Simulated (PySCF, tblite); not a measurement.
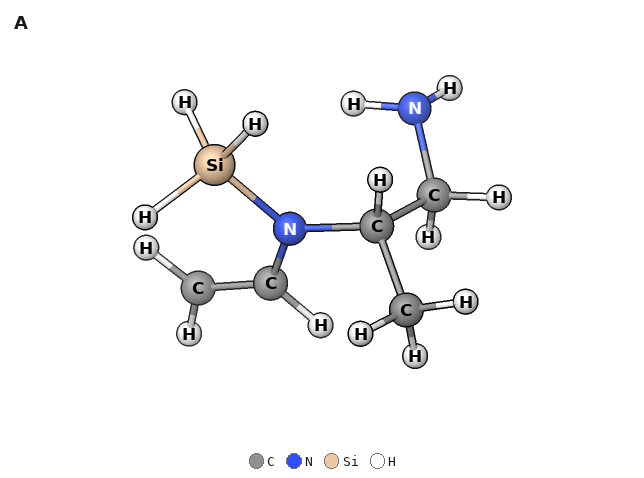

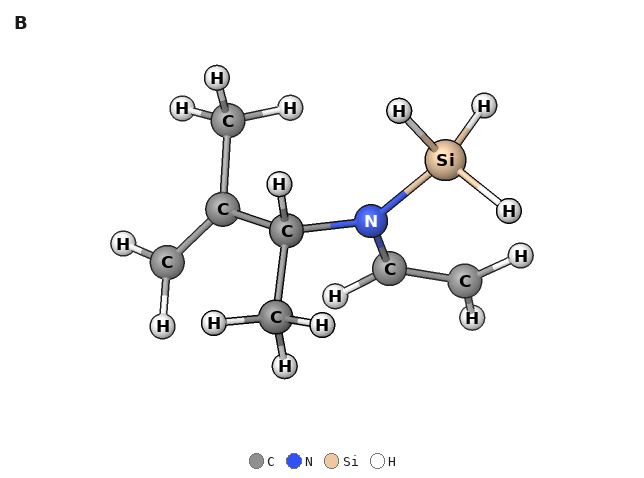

Two related species, optimised with GFN2-xTB; properties computed with PySCF 2.14.0. Both: charge 0, singlet.

> What are A and B?

A is C5H14N2Si (C=CN([SiH3])[C@@H](C)CN), B is C7H15NSi (C=CN([SiH3])[C@H](C)C(=C)C).

Compare them. With PBE0/pcSseg-1: dipole moment (D), HOMO–LUMO gap (eV), HOMO energy (Kohn–Sham orbital) (eV), shielding of Si (ppm), Hirshfeld charge of Si (e), IAO charge of Si (e). With GFN2-xTB: mean Si–H length (Å), mean Si–N length (Å).

```json
{"quantity": "dipole moment (D)", "A": "1.29", "B": "1.28"}
{"quantity": "HOMO–LUMO gap (eV)", "A": "6.68", "B": "6.02"}
{"quantity": "HOMO energy (Kohn–Sham orbital) (eV)", "A": "−5.94", "B": "−5.92"}
{"quantity": "shielding of Si (ppm)", "A": "399.4", "B": "400.4"}
{"quantity": "Hirshfeld charge of Si (e)", "A": "0.35", "B": "0.35"}
{"quantity": "IAO charge of Si (e)", "A": "0.73", "B": "0.73"}
{"quantity": "mean Si–H length (Å)", "A": "1.465", "B": "1.465"}
{"quantity": "mean Si–N length (Å)", "A": "1.735", "B": "1.731"}
```

Each is one conformer, and GFN2-xTB frequency runs at these geometries show minima.

The geometry is semi-empirical. Around Si such bond lengths and angles can be off by a tenth of an ångström or more and by several degrees, and values that hang on the shape move with them.

Wall time of the runs with 22 to 24 atoms in the input: PBE0/pcSseg-1 NMR shielding in PySCF (2 runs), 76 to 97 s each. They ran on one thread of Arm Neoverse V1. The times give a sense of scale. The hosts were shared, so the times are rough.
